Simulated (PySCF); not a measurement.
Run report: C4H9FS, excited-state calculation

The run: excited-state calculation of C4H9FS, SMILES CCCSCF. Method and program: TDDFT PBE0/6-31G*, vertical, gas phase, core orbitals frozen in the response (PySCF 2.14.0).

The geometry comes from this level: PBE0-D3(BJ)/def2-SVP.

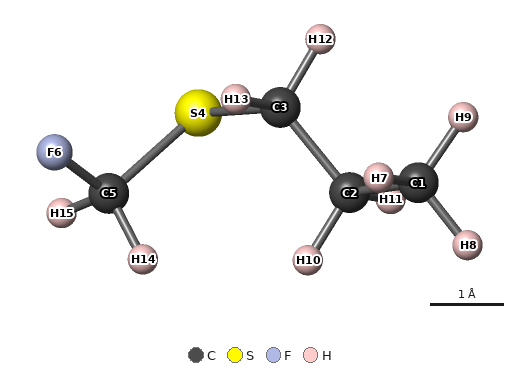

**Figure 1.** The input geometry (ball-and-stick view, seen at a tilt; atoms are numbered from 1 in the order of the input). Bond lengths as drawn: C–C 1.52 Å, C–F 1.37 Å, C–H 1.10 Å and C–S 1.79 to 1.82 Å.

The input
```
{"job": {"kind": "uv", "xc": "PBE0", "basis": "6-31G*"}, "charge": 0, "multiplicity": 1}
C     -2.231893    -0.145936    -0.071481
C     -0.810604    -0.643585     0.147934
C      0.029148     0.335341     0.952557
S      1.725776    -0.222835     1.293260
C      2.499140     0.195888    -0.267119
F      2.623493     1.544583    -0.455955
H     -2.243699     0.815267    -0.609744
H     -2.821738    -0.864197    -0.660635
H     -2.753393     0.006580     0.887073
H     -0.326814    -0.828411    -0.826617
H     -0.821105    -1.615471     0.668230
H     -0.418262     0.512466     1.943529
H      0.096849     1.318966     0.460490
H      1.921599    -0.216987    -1.110991
H      3.498733    -0.267798    -0.248951
```

The first line tells a small driver script what to run in PySCF; the rest is the geometry in Å.

Run on 1 CPU thread, shared host.

Launched with:
```bash
OMP_NUM_THREADS=1 python <driver script> task.json out
```

Log
```
coarse grid: 12640 points
cycle   1  E = -655.4021801056  dE =  4.259e-01  |g| = 5.413e-01  |ddm| = 3.375e+00
cycle   2  E = -655.3663727003  dE =  3.581e-02  |g| = 7.266e-01  |ddm| = 9.737e-01
cycle   3  E = -655.4615638722  dE = -9.519e-02  |g| = 5.987e-02  |ddm| = 5.283e-01
cycle   4  E = -655.4623478043  dE = -7.839e-04  |g| = 2.090e-02  |ddm| = 8.519e-02
cycle   5  E = -655.4624523552  dE = -1.046e-04  |g| = 4.847e-03  |ddm| = 2.211e-02
cycle   6  E = -655.4624581322  dE = -5.777e-06  |g| = 1.157e-03  |ddm| = 6.472e-03
final grid: 116536 points
cycle   7  E = -655.4148216904  dE = -2.124e-05  |g| = 1.069e-02  |ddm| = 2.435e-02
cycle   8  E = -655.4148046231  dE =  1.707e-05  |g| = 1.372e-02  |ddm| = 2.275e-02
cycle   9  E = -655.4148505184  dE = -4.590e-05  |g| = 6.527e-04  |ddm| = 1.308e-02
cycle  10  E = -655.4148506079  dE = -8.946e-08  |g| = 2.159e-04  |ddm| = 7.745e-04
cycle  11  E = -655.4148506169  dE = -9.006e-09  |g| = 4.353e-05  |ddm| = 1.875e-04
cycle  12  E = -655.4148506173  dE = -4.286e-10  |g| = 1.663e-05  |ddm| = 7.102e-05
```

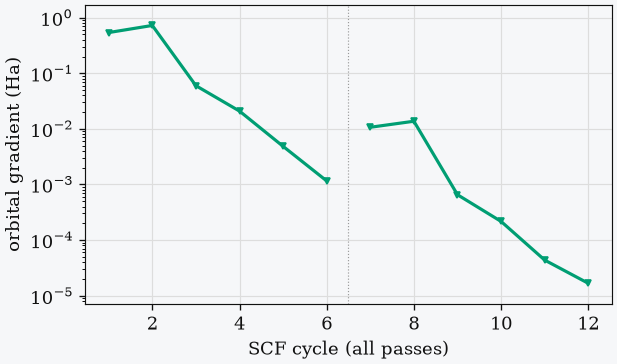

**Figure 2.** Convergence of the self-consistent field: orbital gradient against the SCF cycle. The dotted line marks the change from a coarse to the final integration grid. The first 6 cycles use a coarse grid, the final grid takes over at cycle 7, and the field converges after 12 cycles in all.

```
converged SCF energy = -655.4148506173

Static polarisability (au): isotropic 60.409, principal 50.083 57.141 74.003

Singlet excitations
state   eV       nm        f      main configurations
  1   6.0951    203.4   0.00040   H->L 0.99
  2   7.7705    159.6   0.01192   H->L+1 0.94
  3   7.9831    155.3   0.00202   H->L+2 0.94
  4   8.5895    144.3   0.11110   H-1->L 0.81
  5   8.7269    142.1   0.00551   H->L+3 0.90, H->L+4 0.08
  6   9.1415    135.6   0.01504   H-2->L 0.45, H->L+4 0.34
  7   9.2816    133.6   0.00293   H->L+4 0.40, H-2->L 0.37
  8   9.3905    132.0   0.02771   H->L+5 0.64, H-3->L 0.12
  9   9.5699    129.6   0.01707   H-1->L+1 0.36, H-3->L 0.25, H->L+5 0.16
 10   9.6146    129.0   0.04234   H-1->L+1 0.47, H-3->L 0.42

Triplet excitations (Tamm-Dancoff, eV): 5.4941 6.6617 7.1645 7.6113
```

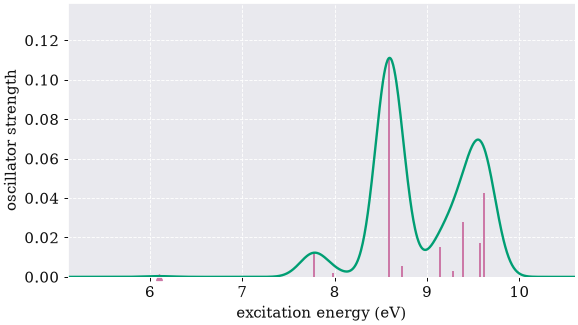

**Figure 3.** Computed excitations as sticks (degenerate states added up, dark ones marked on the axis), with a Gaussian envelope of 0.35 eV full width at half maximum, scaled to the tallest. Of the 10 states the lowest lies at 6.10 eV (f = 0.000); the strongest line is at 8.59 eV, or 144 nm (f = 0.111).

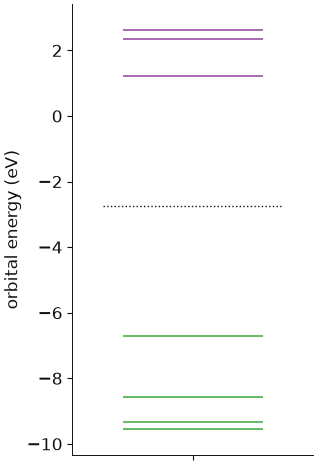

**Figure 4.** Orbital energies near the frontier; the dotted line parts filled from empty levels, and levels within 0.02 eV of each other stand side by side. Highest filled −6.71 eV, lowest empty 1.22 eV, 7.93 eV apart.

Results in brief

- outcome: converged
- total energy: −655.414851 hartree
- HOMO: −6.71 eV
- LUMO: 1.22 eV
- dipole moment: 1.89 D
- mean polarisability: 60.41 a.u.
- lowest singlet excitation: 6.10 eV
- wall time: 13 s
- peak memory: 0.56 GiB

Hardware used: one thread of Arm Neoverse V1. The machine was shared with other jobs.
